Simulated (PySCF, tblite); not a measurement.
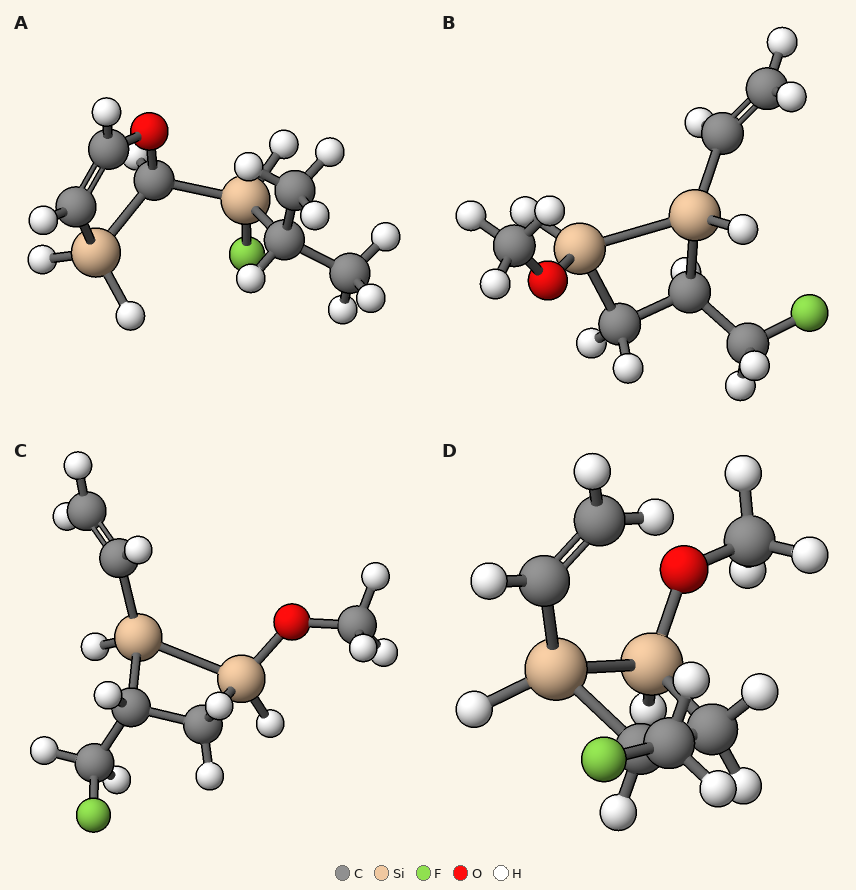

(Drawn from a calculation with PySCF and tblite.)

```xyz
23
charge 0, multiplicity 1
C    -2.7942    0.5734   -0.7379
C    -1.4310    0.3669   -0.0763
C    -1.6156   -0.0439    1.3848
Si   -0.3879   -0.8877   -1.0586
F    -0.4545   -0.4524   -2.6255
C     1.4605   -0.8133   -0.6261
O     1.5899   -1.1985    0.7639
C     2.2463   -0.3004    1.5075
C     2.7322    0.8323    0.9870
Si    2.3630    0.8821   -0.8385
H    -2.6755    0.8964   -1.7688
H    -3.3691    1.3280   -0.2030
H    -3.3649   -0.3529   -0.7360
H    -0.9124    1.3334   -0.0819
H    -2.1718    0.7193    1.9280
H    -0.6556   -0.1809    1.8751
H    -2.1690   -0.9784    1.4520
H    -0.9387   -2.2379   -1.0424
H     1.9819   -1.5856   -1.1990
H     2.3164   -0.6089    2.5430
H     3.2603    1.5397    1.5977
H     1.4779    1.9609   -1.2861
H     3.5069    0.7599   -1.7488
```

Which panel shows the molecule in this file?

Answer. A. The file holds C6H13FOSi2, `CC(C)[Si@@H](F)[C@@H]1OC=C[SiH2]1`.

Wall-clock times with 23 atoms in the input: PySCF, 2.1 min, on one thread of Arm Neoverse N1. The times give a sense of scale. The hosts were shared, so the times are rough.
